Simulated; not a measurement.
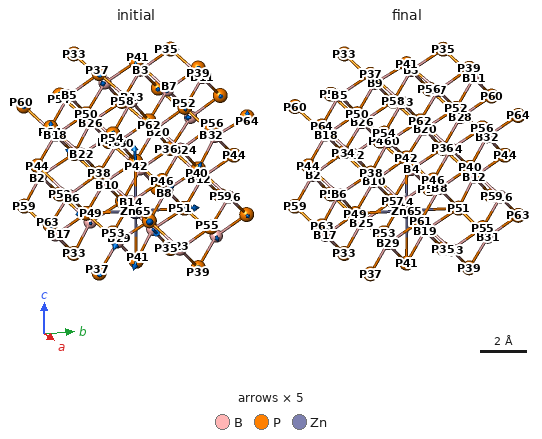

The structure of a defect cell of composition B₃₂P₃₂Zn before (left) and after (right) a relaxation, at one scale. The blue arrows give the displacements, magnified 5 times.

The picture is a ball-and-stick view of the atoms within 5.8 Å of the atom that moves most (axes of the cell of the calculation (origin shifted)), seen slightly off an axis.

Method: DFT, PBEsol, PAW, plane waves. (plane-wave cutoff 420 eV; k-point mesh 1 × 1 × 1; mesh shifted by (0.25, 0.25, 0.25); collinear spin; atoms relaxed in a fixed cell; force threshold 0.03 eV/Å; at most 80 steps)

**Describe what moved and what it gained.**

P42 moves most: 0.16 Å along +c. Largest moves by element: P 0.16 Å, B 0.13 Å, Zn 0.02 Å. The cell doesn't change. Among the contacts that change: B8–P51 1.922 → 2.076 Å, P42–Zn65 2.247 → 2.387 Å, B19–Zn65 1.920 → 2.054 Å, P49–Zn65 2.251 → 2.381 Å. Among the angles between lasting bonds that change: B20–P42–B30 107.3° → 115.2°, B12–P51–B31 108.2° → 115.2°, B14–P61–B23 109.5° → 115.3°. The energy falls by 2.537 eV per cell of the calculation in 4 geometry steps. Largest force component: 3.8 eV/Å at the start, 0.028 eV/Å at the end. The program noted that the starting moments weren't kept.

Run time: the PBEsol relaxation behind this (65 atoms in its input) took 50 s of wall time on 7 threads of Arm Neoverse V2. Command: `dft run in.yaml --threads 7 --pin off --max-ram 13300MiB --runs-dir r --events-out ev --progress --plain`. The host was shared, and the program was a development build.
